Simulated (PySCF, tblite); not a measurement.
# C₃H₇GeN₃O: geometry, infrared bands and NMR shifts

Wanted: the infrared bands and NMR shifts of C₃H₇GeN₃O (`C[N](C=O)[Ge@H]([NH2])[C]#N`), by calculation.

Computed with tblite 0.8.0 and PySCF 2.14.0, with density-fitted response routines of our own, on a single molecule in the gas phase. Atoms count from 0, in the outputs and in this text.

**1. Starting geometry**

15 atoms, charge 0, multiplicity 1; geometry from: force field or distance geometry start.

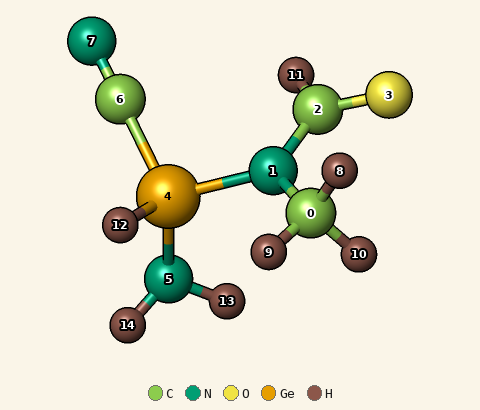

As it starts; carbon green, nitrogen teal, oxygen yellow, germanium amber, hydrogen brown, atoms numbered.

**2. Geometry optimisation with GFN2-xTB**

What the job is given:

```
{"job": {"kind": "relax", "xc": "GFN2-xTB", "basis": "xTB"}, "charge": 0, "multiplicity": 1}
C     -1.714600    -0.681600    -0.612500
N     -0.718000     0.093700     0.094100
C     -1.062700     0.743500     1.315200
O     -2.280500     0.615200     1.671000
Ge     1.033000     0.222800    -0.525000
N      2.108100    -1.142000     0.132800
C      1.707600     1.929800    -0.002200
N      2.120000     2.948000     0.321700
H     -2.657500    -0.132400    -0.723500
H     -1.399500    -1.009600    -1.609200
H     -1.924900    -1.607500    -0.040000
H     -0.408700     1.330100     1.910100
H      0.967600     0.135200    -2.065700
H      1.583200    -1.819000     0.729900
H      2.642500    -1.618200    -0.618500
```

Started as:

```
$ OMP_NUM_THREADS=1 python probes_run.py task.json out
```

This one command runs all jobs of the session in turn.

The program printed:

```text
step      E/eV     max force
  0    -671.69108    6.383
  1    -671.95217    5.277
  2    -672.10742    1.402
  3    -672.14261    2.223
  4    -672.20440    1.182
  5    -672.24395    0.588
  6    -672.26881    0.369
  7    -672.27753    0.242
  8    -672.28420    0.161
  9    -672.28711    0.198
 10    -672.29068    0.150
 11    -672.29350    0.122
 12    -672.29676    0.161
 13    -672.30032    0.249
 14    -672.30401    0.235
 15    -672.30640    0.120
 16    -672.30762    0.072
 17    -672.30860    0.094
 18    -672.30952    0.110
 19    -672.31021    0.076
 20    -672.31076    0.050
 21    -672.31130    0.073
 22    -672.31191    0.099
 23    -672.31251    0.083
 24    -672.31301    0.071
 25    -672.31347    0.069
 26    -672.31409    0.095
 27    -672.31496    0.129
 28    -672.31599    0.110
 29    -672.31702    0.091
 30    -672.31827    0.101
 31    -672.31950    0.412
 32    -672.32343    0.336
 33    -672.32625    0.625
 34    -672.33781    0.279
 35    -672.34072    0.213
 36    -672.34667    0.174
 37    -672.34986    0.283
 38    -672.35391    0.152
 39    -672.35607    0.177
 40    -672.35780    0.098
 41    -672.35963    0.122
 42    -672.36170    0.177
 43    -672.36332    0.193
 44    -672.36426    0.088
 45    -672.36483    0.083
 46    -672.36537    0.107
 47    -672.36575    0.066
 48    -672.36595    0.046
 49    -672.36610    0.048
 50    -672.36625    0.065
 51    -672.36643    0.062
 52    -672.36667    0.049
 53    -672.36692    0.047
 54    -672.36714    0.047
 55    -672.36733    0.040
 56    -672.36755    0.044
 57    -672.36790    0.075
 58    -672.36843    0.113
 59    -672.36905    0.114
 60    -672.36954    0.064
 61    -672.36983    0.053
 62    -672.37009    0.087
 63    -672.37041    0.108
 64    -672.37071    0.087
 65    -672.37091    0.036
 66    -672.37104    0.025
 67    -672.37116    0.060
 68    -672.37130    0.075
 69    -672.37149    0.069
 70    -672.37174    0.071
 71    -672.37201    0.059
 72    -672.37222    0.050
 73    -672.37234    0.039
 74    -672.37240    0.031
 75    -672.37247    0.020
 76    -672.37255    0.043
 77    -672.37268    0.068
 78    -672.37287    0.071
 79    -672.37314    0.045
 80    -672.37346    0.051
 81    -672.37383    0.055
 82    -672.37421    0.083
 83    -672.37455    0.082
 84    -672.37487    0.045
 85    -672.37511    0.049
 86    -672.37530    0.053
 87    -672.37555    0.071
 88    -672.37595    0.084
 89    -672.37643    0.102
 90    -672.37667    0.107
 91    -672.37740    0.048
 92    -672.37779    0.055
 93    -672.37808    0.076
 94    -672.37825    0.047
 95    -672.37838    0.019
 96    -672.37844    0.022
 97    -672.37852    0.040
 98    -672.37868    0.041
 99    -672.37900    0.064
100    -672.37949    0.074
101    -672.38007    0.056
102    -672.38055    0.048
103    -672.38097    0.043
104    -672.38138    0.045
105    -672.38176    0.046
106    -672.38207    0.035
107    -672.38219    0.079
108    -672.38231    0.028
109    -672.38241    0.040
110    -672.38262    0.044
111    -672.38283    0.079
112    -672.38320    0.060
113    -672.38352    0.064
114    -672.38384    0.048
115    -672.38409    0.032
116    -672.38423    0.039
117    -672.38436    0.050
118    -672.38445    0.040
119    -672.38451    0.024
120    -672.38456    0.015
121    -672.38460    0.025
122    -672.38466    0.033
123    -672.38470    0.029
124    -672.38472    0.015
125    -672.38473    0.006
```

Relaxation path: (not every step is listed)

```
step  energy from step 0 (eV)  largest force (eV/Å)
   0                   0.0000                6.3831
   1                  -0.2611                5.2769
   2                  -0.4163                1.4022
   3                  -0.4515                2.2232
   4                  -0.5133                1.1824
   5                  -0.5529                0.5875
   6                  -0.5777                0.3690
   7                  -0.5864                0.2424
   8                  -0.5931                0.1610
  19                  -0.6191                0.0764
  30                  -0.6272                0.1008
  41                  -0.6685                0.1225
  52                  -0.6756                0.0493
  63                  -0.6793                0.1078
  74                  -0.6813                0.0309
  85                  -0.6840                0.0494
  96                  -0.6874                0.0220
 107                  -0.6911                0.0786
 118                  -0.6934                0.0399
 120                  -0.6935                0.0153
 121                  -0.6935                0.0246
 122                  -0.6936                0.0327
 123                  -0.6936                0.0286
 124                  -0.6936                0.0148
 125                  -0.6936                0.0065
```

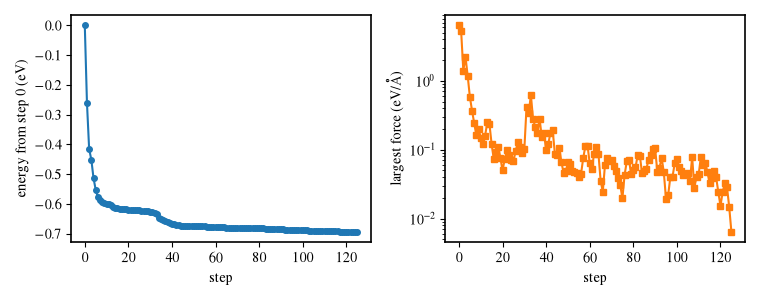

Energy and force, step by step.

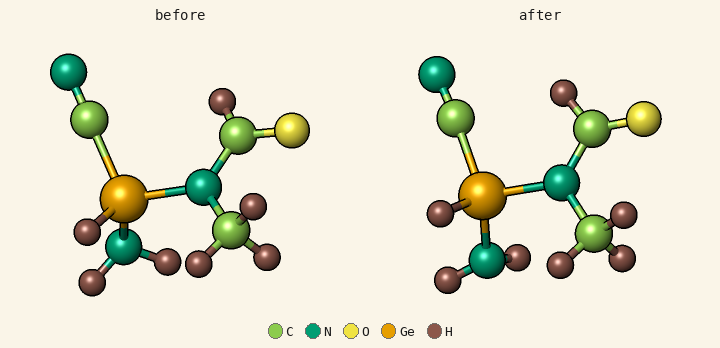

The geometry before (left) and after (right).

Close pairs (by a distance rule), those that changed most:

```
   bond  before (Å)  after (Å)  change (Å)
  N1–C2       1.426      1.351      -0.074
  C2–O3       1.275      1.203      -0.072
 Ge4–N5       1.858      1.800      -0.058
 C2–H11       1.061      1.110      +0.049
Ge4–H12       1.545      1.505      -0.040
 N5–H13       1.044      1.011      -0.033
 Ge4–C6       1.908      1.938      +0.029
 N5–H14       1.038      1.010      -0.028
```

The end geometry stands in the next job.

**3. Harmonic vibrations with GFN2-xTB**

What the job is given:

```
{"job": {"kind": "ir", "xc": "GFN2-xTB", "basis": "xTB"}, "charge": 0, "multiplicity": 1}
C     -1.628908    -0.886660    -0.431687
N     -0.752172     0.153194     0.083501
C     -1.263202     0.976743     1.025187
O     -2.378731     0.925364     1.472774
Ge     0.964928     0.269137    -0.572864
N      1.710959    -1.345403    -0.299169
C      1.797424     1.762945     0.338836
N      2.362775     2.615300     0.850934
H     -2.652289    -0.512151    -0.448535
H     -1.313055    -1.157544    -1.438803
H     -1.591144    -1.772528     0.204618
H     -0.520093     1.735013     1.348935
H      0.952871     0.519604    -2.056624
H      1.712072    -1.718090     0.641156
H      2.594153    -1.556935    -0.740170
```

The program printed:

```text
mode    cm-1     km/mol
  1     -37.7      0.09
  2      33.4      0.23
  3      85.9      6.11
  4     104.8      6.40
  5     124.8      6.60
  6     192.5      1.20
  7     199.7     28.87
  8     235.8     10.18
  9     273.3      3.83
 10     315.1      2.90
 11     325.3      3.68
 12     370.7     29.83
 13     376.3     43.02
 14     450.9     10.63
 15     501.7    250.29
 16     613.8     95.53
 17     641.9    100.61
 18     672.5     62.06
 19     765.5     28.52
 20     778.2    124.64
 21     922.1     11.59
 22     995.0     73.58
 23    1104.8      5.08
 24    1155.8     20.58
 25    1290.8    132.34
 26    1392.7     25.19
 27    1398.7     18.36
 28    1452.8      6.39
 29    1468.6     44.55
 30    1476.0      7.65
 31    1767.5    696.50
 32    1953.8    295.89
 33    2334.3     38.79
 34    2724.2    165.11
 35    2974.2     25.59
 36    2992.4     21.57
 37    3008.4     10.36
 38    3413.6      9.00
 39    3452.2      1.79
```

The strongest bands and the atoms that carry them (share of the mass-weighted mode):

```
cm⁻¹  km/mol                                  atoms
 502   250.3            H13 33 %, N5 32 %, H14 26 %
 614    95.5                               H12 82 %
 642   100.6            H12 63 %, H13 14 %, N5 10 %
 778   124.6  H13 33 %, H14 26 %, H12 22 %, N5 13 %
1291   132.3                       N1 57 %, C2 20 %
1768   696.5                       C2 62 %, O3 35 %
1954   295.9                               H12 99 %
2724   165.1                               H11 94 %
```

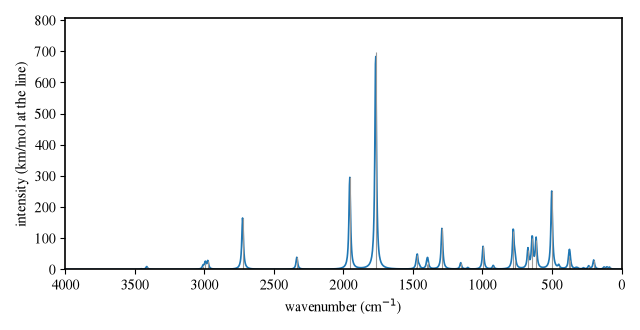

The infrared spectrum from these modes, unscaled. Lines are broadened to a width of 14 cm⁻¹ (Lorentzian).

**4. Shielding tensors: PBE0/pcSseg-1**

Same as in step 3 but for these lines:

```diff
@@ -1,2 +1,2 @@
-{"job": {"kind": "ir", "xc": "GFN2-xTB", "basis": "xTB"}, "charge": 0, "multiplicity": 1}
+{"job": {"kind": "nmr", "xc": "PBE0", "basis": "pcSseg-1"}, "charge": 0, "multiplicity": 1}
 C     -1.628908    -0.886660    -0.431687
```

With the program's defaults for keys left out, this is: GIAO PBE0/pcSseg-1 NMR shielding, non-relativistic, gas phase.

The program printed:

```text
coarse grid: 60800 points
cycle   1  E = -2433.8665458361  dE =  5.068e-01  |g| = 1.295e+00  |ddm| = 3.725e+00
cycle   2  E = -2432.9029977810  dE =  9.635e-01  |g| = 2.486e+00  |ddm| = 2.756e+00
cycle   3  E = -2434.0576217612  dE = -1.155e+00  |g| = 5.063e-01  |ddm| = 2.350e+00
cycle   4  E = -2434.1006929746  dE = -4.307e-02  |g| = 1.536e-01  |ddm| = 3.980e-01
cycle   5  E = -2434.1040716407  dE = -3.379e-03  |g| = 5.686e-02  |ddm| = 1.274e-01
cycle   6  E = -2434.1046913439  dE = -6.197e-04  |g| = 1.777e-02  |ddm| = 4.608e-02
cycle   7  E = -2434.1047402729  dE = -4.893e-05  |g| = 9.184e-03  |ddm| = 1.409e-02
cycle   8  E = -2434.1047573287  dE = -1.706e-05  |g| = 1.853e-03  |ddm| = 6.149e-03
cycle   9  E = -2434.1047579488  dE = -6.201e-07  |g| = 5.494e-04  |ddm| = 1.594e-03
final grid: 128456 points
cycle  10  E = -2434.1047750837  dE =  5.745e-08  |g| = 9.228e-04  |ddm| = 1.865e-03
cycle  11  E = -2434.1047745954  dE =  4.883e-07  |g| = 1.825e-03  |ddm| = 1.894e-03
cycle  12  E = -2434.1047752555  dE = -6.601e-07  |g| = 1.875e-04  |ddm| = 1.278e-03
cycle  13  E = -2434.1047752624  dE = -6.898e-09  |g| = 3.531e-05  |ddm| = 1.205e-04
cycle  14  E = -2434.1047752627  dE = -2.656e-10  |g| = 1.155e-05  |ddm| = 2.763e-05
converged SCF energy = -2434.1047752627

GIAO shielding tensors (ppm)
atom      isotropic    diamagn.    paramagn.     s11        s22        s33       span
  0 C      157.419     245.009     -87.590    131.563    159.115    181.579     50.016
  1 N      139.989     337.112    -197.123     36.917    177.464    205.585    168.668
  2 C       22.103     247.725    -225.622    -75.163     50.740     90.733    165.896
  3 O     -109.922     398.977    -508.899   -436.828   -237.550    344.614    781.442
  4 Ge    1390.318    2755.799   -1365.481   1286.002   1374.944   1510.008    224.007
  5 N      250.670     319.588     -68.918    215.064    262.236    274.711     59.647
  6 C       65.923     264.654    -198.731    -48.653    -45.792    292.213    340.866
  7 N      -96.825     337.275    -434.100   -296.645   -284.254    290.425    587.070
  8 H       27.592      29.465      -1.873     22.659     26.163     33.956     11.297
  9 H       29.279      30.008      -0.729     24.014     28.557     35.267     11.253
 10 H       29.054      29.920      -0.865     23.752     26.725     36.686     12.934
 11 H       23.089      30.285      -7.196     17.084     25.640     26.543      9.459
 12 H       26.458      27.933      -1.475     20.489     20.717     38.170     17.681
 13 H       30.980      32.153      -1.174     23.291     26.908     42.740     19.449
 14 H       31.034      29.274       1.760     23.142     25.861     44.098     20.956
```

Run time: 53 s. Hardware: 1 thread of Intel Xeon Platinum 8488C, shared host; peak memory 0.79 GiB.

The references, computed at this level on geometries of the same kind, shield at (ppm): 1H TMS 31.72, 13C TMS 186.9, 15N NH3 267.7, 17O H2O 336.1, 73Ge GeMe4 1331. Their shielding less the atom's gives the shift. The references are single molecules in the gas phase, so shifts against H2O, NH3, PH3, H3PO4 or CFCl3 are not on the usual liquid scales and can be off by tens of ppm. Atoms listed in one row are averaged.

```
      atoms                               environment  σ (ppm)  δ (ppm)
         C2                     amide carbonyl carbon     22.1    164.8
         C6                            nitrile carbon     65.9    121.0
         C0                 methyl carbon bonded to N    157.4     29.5
        H11      hydrogen on an amide carbonyl carbon    23.09     8.63
        H12  hydrogen on a germanium bonded to C, 2 N    26.46     5.26
H8, H9, H10   hydrogen on a methyl carbon bonded to N    28.64     3.08
   H13, H14       hydrogen on a nitrogen bonded to Ge    31.01     0.71
         N7                          nitrile nitrogen    -96.8    364.6
         N1                       amide-type nitrogen    140.0    127.7
         N5                nitrogen bonded to Ge, 2 H    250.7     17.1
         O3                amide-type carbonyl oxygen   -109.9    446.0
        Ge4             germanium bonded to C, 2 N, H     1390      -59
```

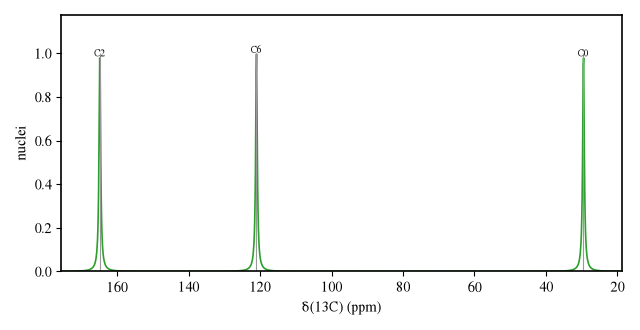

13C lines at the computed shifts, without couplings. Lines are broadened to a width of 0.54 ppm (Lorentzian).

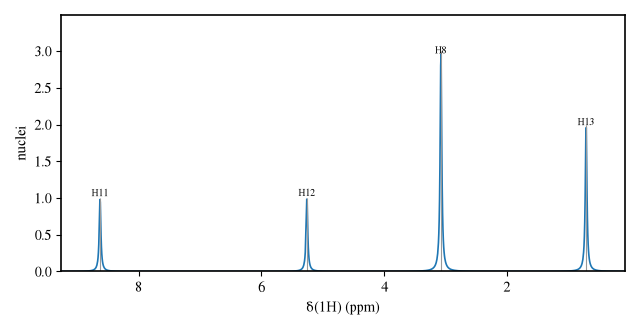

1H lines at the computed shifts, without couplings. Lines are broadened to a width of 0.03 ppm (Lorentzian).

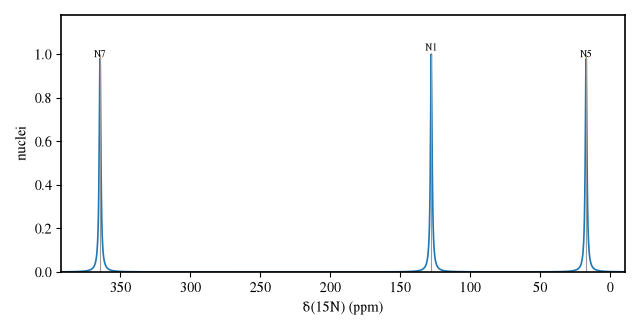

15N lines at the computed shifts, without couplings. Lines are broadened to a width of 1 ppm (Lorentzian).

Charges from the same density, by scheme (e):

```
atoms  Mulliken    IAO  Hirshfeld  ESP fit
   C0     -0.05  -0.31      -0.07    -0.53
   N1     -0.87  -0.42      -0.14    -0.14
   C2      0.43   0.31       0.12     0.36
   O3     -0.42  -0.47      -0.27    -0.48
  Ge4      1.11   1.02       0.51     0.65
   N5     -0.67  -0.80      -0.31    -0.95
   C6     -0.22  -0.16      -0.04     0.08
   N7     -0.22  -0.18      -0.19    -0.34
```

Hirshfeld charges:

C0 -0.07; N1 -0.14; C2 0.12; O3 -0.27; Ge4 0.51; N5 -0.31; C6 -0.04; N7 -0.19; H8 0.05; H9 0.05; H10 0.05; H11 0.03; H12 -0.04; H13 0.12; H14 0.12

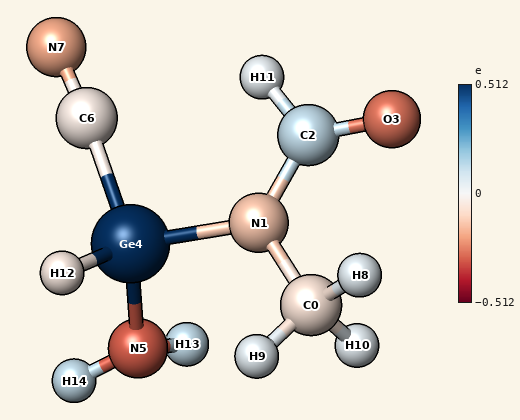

Hirshfeld charges, as colours on the atoms.

Mayer bond orders: C0–N1 0.90, N1–C2 1.13, C2–O3 1.92, N1–Ge4 0.75, Ge4–N5 1.01, Ge4–C6 0.74, C6–N7 2.94.

Orbitals, density, ELF and potential are computed afterwards from the orbital file.

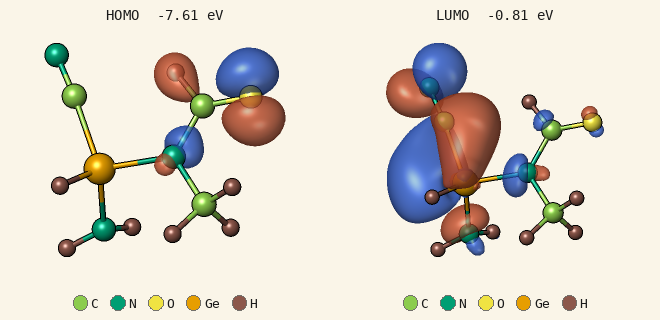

Frontier orbitals at PBE0/pcSseg-1; each surface holds 70 % of the orbital's density, blue and red mark the sign.

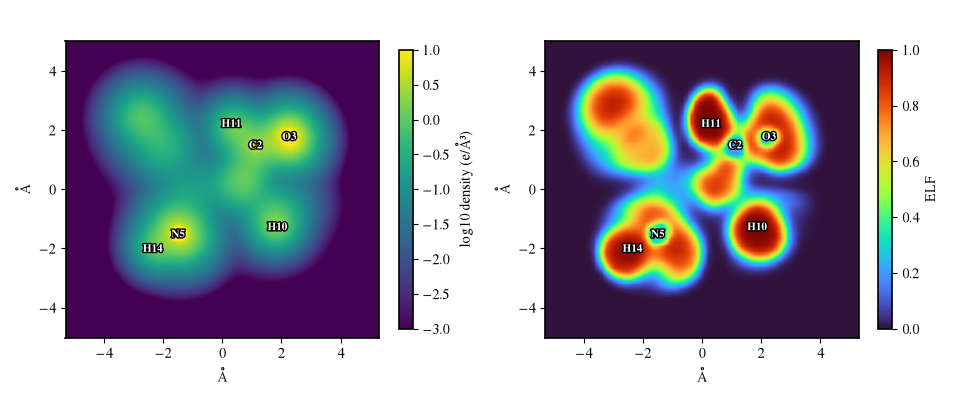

Density (left) and ELF (right) in a plane through or near 6 of the atoms.

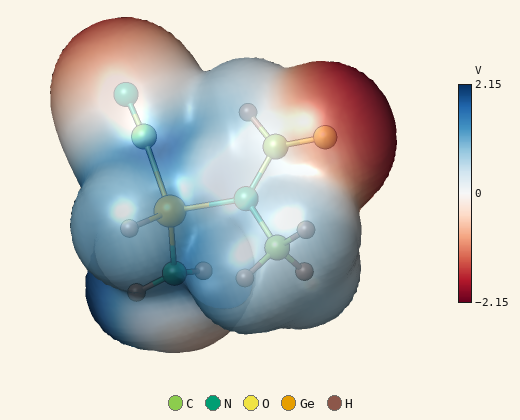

Electrostatic potential on the surface of density 0.002 e/bohr³; red is low, blue high. It runs from -1.88 V near O3 to 2.15 V near H14.

**5. Summary of results**

```
                                                              quantity                       value
                             strongest single infrared mode (GFN2-xTB)       1768 cm⁻¹, 696 km/mol
                                          zero-point energy (GFN2-xTB)               63.4 kcal/mol
                                13C shifts against TMS (PBE0/pcSseg-1)      164.8, 121.0, 29.5 ppm
1H shifts against TMS (PBE0/pcSseg-1, means over atoms taken as alike)  8.63, 5.26, 3.08, 0.71 ppm
                                15N shifts against NH3 (PBE0/pcSseg-1)      364.6, 127.7, 17.1 ppm
                                17O shifts against H2O (PBE0/pcSseg-1)                   446.0 ppm
                             73Ge shifts against GeMe4 (PBE0/pcSseg-1)                     -59 ppm
                                 surface potential, least and greatest          -1.88 V and 2.15 V
```

What this shows: Relaxing lowered the energy by 0.694 eV in 125 steps; the close pair that moved most is N1–C2, from 1.426 to 1.351 Å. The lowest mode is imaginary (38i cm⁻¹), so the xTB geometry is not a minimum. The strongest single mode, at 1768 cm⁻¹, moves mainly C2 and O3. Unscaled tight-binding wavenumbers are off by several per cent, some by more. Its intensities can rank the bands wrongly. The most deshielded carbon is C2 (amide carbonyl carbon), at 164.8 ppm: it is a carbonyl in resonance with an O or N lone pair, the region of acids, esters and amides. At PBE0/pcSseg-1: Shielding is most anisotropic at O3 (span 781 ppm, paramagnetic term -509 ppm). At PBE0/pcSseg-1, counted by nearest atom on the grid, the HOMO lies on O3 69 %; H11 11 %, the LUMO on C6 26 %; N7 25 %. Spin-orbit coupling is left out, which matters for shieldings and couplings at and beside the heavy atoms.
